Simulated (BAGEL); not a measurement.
**One shape, several levels: triplet CH5BFN**

We compute a comparison of 4 runs (UHF/STO-3G, UHF/3-21G, ROHF/6-31G*, ROHF/cc-pVDZ) of triplet CH5BFN. 

Program for the calculation: BAGEL 1.2.2.

30 further runs of the same task are left out: 30 set aside as unsound or not needed.

## 1. Starting point

The species is CH5BFN (9 atoms), meant as a triplet with charge 0. As SMILES of the parent species, `CB(N)F`. The coordinates come from a PBE0-D4/def2-TZVP relaxation. That shape belongs to the parent species and isn't relaxed for this state.

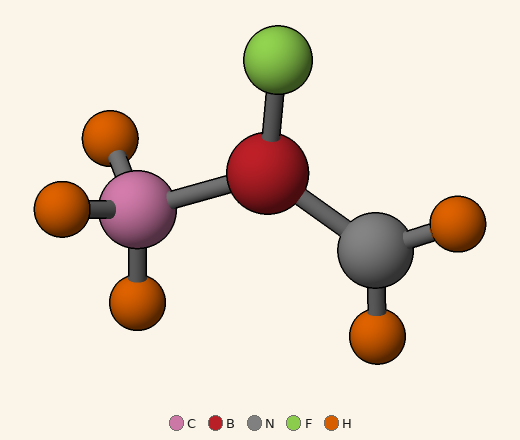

Viewed from a chosen angle; carbon pink, boron red, nitrogen grey, fluorine green, hydrogen orange.

## 2. A single-point energy at UHF/STO-3G (density fitting with qzvpp-jkfit) (run 1)

Input file job.json:

```json
{ "bagel": [

{
  "title": "molecule",
  "basis": "sto-3g",
  "df_basis": "qzvpp-jkfit",
  "angstrom": true,
  "geometry": [
    { "atom": "C", "xyz": [   -0.428400,    0.964700,   -0.539000 ] },
    { "atom": "B", "xyz": [    0.098200,   -0.482300,   -0.251400 ] },
    { "atom": "N", "xyz": [    0.546200,   -0.928100,    0.993800 ] },
    { "atom": "F", "xyz": [    0.128500,   -1.370900,   -1.263800 ] },
    { "atom": "H", "xyz": [    0.176600,    1.438400,   -1.318100 ] },
    { "atom": "H", "xyz": [   -0.424000,    1.616300,    0.336600 ] },
    { "atom": "H", "xyz": [   -1.450400,    0.924300,   -0.928000 ] },
    { "atom": "H", "xyz": [    0.878700,   -1.865200,    1.143700 ] },
    { "atom": "H", "xyz": [    0.563100,   -0.343500,    1.809000 ] }
  ]
},
{ "title": "uhf", "nopen": 2 },
{ "title": "print", "file": "orbitals.molden", "orbitals": true }

]}
```

Started as:

```bash
$ BAGEL_NUM_THREADS=1 BAGEL job.json > job.out
```

Output:

```text
* using 1 threads per process

  ===============================================================
  ===============================================================

  *** Geometry ***

  { "atom" : "C", "xyz" : [     -0.809559,      1.823019,     -1.018562 ] },
  { "atom" : "B", "xyz" : [      0.185571,     -0.911415,     -0.475077 ] },
  { "atom" : "N", "xyz" : [      1.032168,     -1.753855,      1.878010 ] },
[... 5 lines of this table left out ...]
  { "atom" : "H", "xyz" : [      1.064105,     -0.649121,      3.418515 ] },

  Number of auxiliary basis functions:      394

  Since a DF basis is specified, we compute 2- and 3-index integrals:
    o Being stored without compression. Storage requirement is 0.002 GB

  Number of basis functions:       25
  Number of electrons      :       32

    * METHOD: MOLECULE                             0.11

  *** Open-shell HF ***

  === Nuclear Repulsion ===
   113.1100331568

      * DIIS with orbital gradients will be used.

  === UHF iteration (sto-3g) ===
      0       -216.21421824          0.03253515           0.01
      1       -216.29106720          0.00800159           0.01
      2       -216.29674496          0.00210493           0.01
[... 10 lines of this table left out ...]
     13       -216.29781293          0.00000000           0.01
    * SCF iteration converged.

    * S^2 (UHF) is 2.0174

    * Permanent dipole moment:
           (   -0.796867,     0.745349,    -2.276632) a.u.

    * METHOD: UHF                                  0.25

    * METHOD: PRINT                                0.00

  ===============================================================
```

It took 1.2 s on 1 thread of Intel Xeon Platinum 8488C (Sapphire Rapids), shared host; peak memory 0.08 GiB.

## 3. The energy at UHF/3-21G (density fitting with qzvpp-jkfit) (run 2)

Input file hf.json:

```json
{ "bagel" : [

{
  "title" : "molecule",
  "basis" : "3-21g",
  "df_basis" : "qzvpp-jkfit",
  "angstrom" : true,
  "geometry" : [
    { "atom" : "C", "xyz" : [   -0.428400,    0.964700,   -0.539000 ] },
    { "atom" : "B", "xyz" : [    0.098200,   -0.482300,   -0.251400 ] },
    { "atom" : "N", "xyz" : [    0.546200,   -0.928100,    0.993800 ] },
    { "atom" : "F", "xyz" : [    0.128500,   -1.370900,   -1.263800 ] },
    { "atom" : "H", "xyz" : [    0.176600,    1.438400,   -1.318100 ] },
    { "atom" : "H", "xyz" : [   -0.424000,    1.616300,    0.336600 ] },
    { "atom" : "H", "xyz" : [   -1.450400,    0.924300,   -0.928000 ] },
    { "atom" : "H", "xyz" : [    0.878700,   -1.865200,    1.143700 ] },
    { "atom" : "H", "xyz" : [    0.563100,   -0.343500,    1.809000 ] }
  ]
},
{ "title" : "uhf", "nopen" : 2 },
{ "title" : "print", "file" : "orbitals.molden", "orbitals" : true }

]}
```

Started as:

```bash
$ BAGEL_NUM_THREADS=1 BAGEL hf.json > hf.out
```

Output:

```text
* using 1 threads per process

  ===============================================================
  ===============================================================

  *** Geometry ***

  { "atom" : "C", "xyz" : [     -0.809559,      1.823019,     -1.018562 ] },
  { "atom" : "B", "xyz" : [      0.185571,     -0.911415,     -0.475077 ] },
  { "atom" : "N", "xyz" : [      1.032168,     -1.753855,      1.878010 ] },
[... 5 lines of this table left out ...]
  { "atom" : "H", "xyz" : [      1.064105,     -0.649121,      3.418515 ] },

  Number of auxiliary basis functions:      394

  Since a DF basis is specified, we compute 2- and 3-index integrals:
    o Being stored without compression. Storage requirement is 0.007 GB

  Number of basis functions:       46
  Number of electrons      :       32

    * METHOD: MOLECULE                             0.10

  *** Open-shell HF ***

  === Nuclear Repulsion ===
   113.1100331568

      * DIIS with orbital gradients will be used.

  === UHF iteration (3-21g) ===
      0       -217.88681625          0.05207039           0.03
      1       -218.00348112          0.02426797           0.03
      2       -218.02301125          0.01277487           0.03
[... 14 lines of this table left out ...]
     17       -218.03011556          0.00000001           0.03
    * SCF iteration converged.

    * S^2 (UHF) is 2.0185

    * Permanent dipole moment:
           (   -0.831342,     0.601097,    -2.595743) a.u.

    * METHOD: UHF                                  0.66

    * METHOD: PRINT                                0.00

  ===============================================================
```

It took 1.7 s on 1 thread of Intel Xeon Platinum 8488C (Sapphire Rapids), shared host; peak memory 0.08 GiB.

Run 3 isn't shown in full; the table further down has it.

## 4. The energy at ROHF/cc-pVDZ (density fitting with qzvpp-jkfit) (run 4)

Input file job.json:

```json
{ "bagel" : [

{
  "title" : "molecule",
  "basis" : "cc-pvdz.json",
  "df_basis" : "qzvpp-jkfit",
  "angstrom" : true,
  "geometry" : [
    { "atom" : "C", "xyz" : [   -0.428400,    0.964700,   -0.539000 ] },
    { "atom" : "B", "xyz" : [    0.098200,   -0.482300,   -0.251400 ] },
    { "atom" : "N", "xyz" : [    0.546200,   -0.928100,    0.993800 ] },
    { "atom" : "F", "xyz" : [    0.128500,   -1.370900,   -1.263800 ] },
    { "atom" : "H", "xyz" : [    0.176600,    1.438400,   -1.318100 ] },
    { "atom" : "H", "xyz" : [   -0.424000,    1.616300,    0.336600 ] },
    { "atom" : "H", "xyz" : [   -1.450400,    0.924300,   -0.928000 ] },
    { "atom" : "H", "xyz" : [    0.878700,   -1.865200,    1.143700 ] },
    { "atom" : "H", "xyz" : [    0.563100,   -0.343500,    1.809000 ] }
  ]
},
{
  "title" : "rohf",
  "nopen" : 2
},
{
  "title" : "print",
  "file" : "orbitals.molden",
  "orbitals" : true
}

]}
```

The basis set cc-pVDZ is read from a file made from the Basis Set Exchange's data (not shown).

Started as:

```bash
$ BAGEL_NUM_THREADS=1 BAGEL job.json > job.out
```

Output:

```text
* using 1 threads per process

  ===============================================================
  ===============================================================

  *** Geometry ***

  { "atom" : "C", "xyz" : [     -0.809559,      1.823019,     -1.018562 ] },
  { "atom" : "B", "xyz" : [      0.185571,     -0.911415,     -0.475077 ] },
  { "atom" : "N", "xyz" : [      1.032168,     -1.753855,      1.878010 ] },
[... 5 lines of this table left out ...]
  { "atom" : "H", "xyz" : [      1.064105,     -0.649121,      3.418515 ] },

  Number of auxiliary basis functions:      394

  Since a DF basis is specified, we compute 2- and 3-index integrals:
    o Being stored without compression. Storage requirement is 0.021 GB

  Number of basis functions:       81
  Number of electrons      :       32

    * METHOD: MOLECULE                             0.15

  *** Open-shell HF ***

  === Nuclear Repulsion ===
   113.1100331568

      * DIIS with orbital gradients will be used.

  === ROHF iteration (cc-pvdz.json) ===
      0       -218.95940004          0.03006848           0.07
      1       -219.15494578          0.01678416           0.07
      2       -219.19986354          0.00837638           0.08
[... 19 lines of this table left out ...]
     22       -219.21936238          0.00000001           0.07
    * SCF iteration converged.

    * S^2 (ROHF) is 2.0000

    * Permanent dipole moment:
           (    0.257492,    -0.288945,     0.675205) a.u.

    * METHOD: ROHF                                 1.80

    * METHOD: PRINT                                0.01

  ===============================================================
```

It took 2.8 s on 1 thread of Intel Xeon Platinum 8488C (Sapphire Rapids), shared host; peak memory 0.089 GiB.

## 5. All runs side by side

```tsv
run	level	energy (Eh)	dipole moment (D)	⟨S²⟩	wall time
1	UHF/STO-3G (density fitting with qzvpp-jkfit)	-216.297813	6.42	2.017	1.2 s
2	UHF/3-21G (density fitting with qzvpp-jkfit)	-218.030116	7.09	2.018	1.7 s
3	ROHF/6-31G* (density fitting with qzvpp-jkfit, spherical functions)	-219.199072	6.83	2.000	2.1 s
4	ROHF/cc-pVDZ (density fitting with qzvpp-jkfit)	-219.219362	1.98	2.000	2.8 s
```

## 6. Outcome

| quantity | value |
| --- | --- |
| run 4: total energy | -219.21936 Eh |
| run 4: dipole moment | 1.98 D |
| run 4: ⟨S²⟩ | 2.000 |

In words: The dipole moment (its size) runs from 1.98 D (ROHF/cc-pVDZ) to 7.09 D (UHF/3-21G). The two ends differ in method and basis. The two dipoles point in opposite directions. So wide a spread suggests that the runs ended on unlike SCF solutions, not only an effect of the method. In run 1 the basis is minimal, so the values are rough. All runs together took 7.9 s, the longest 2.8 s.
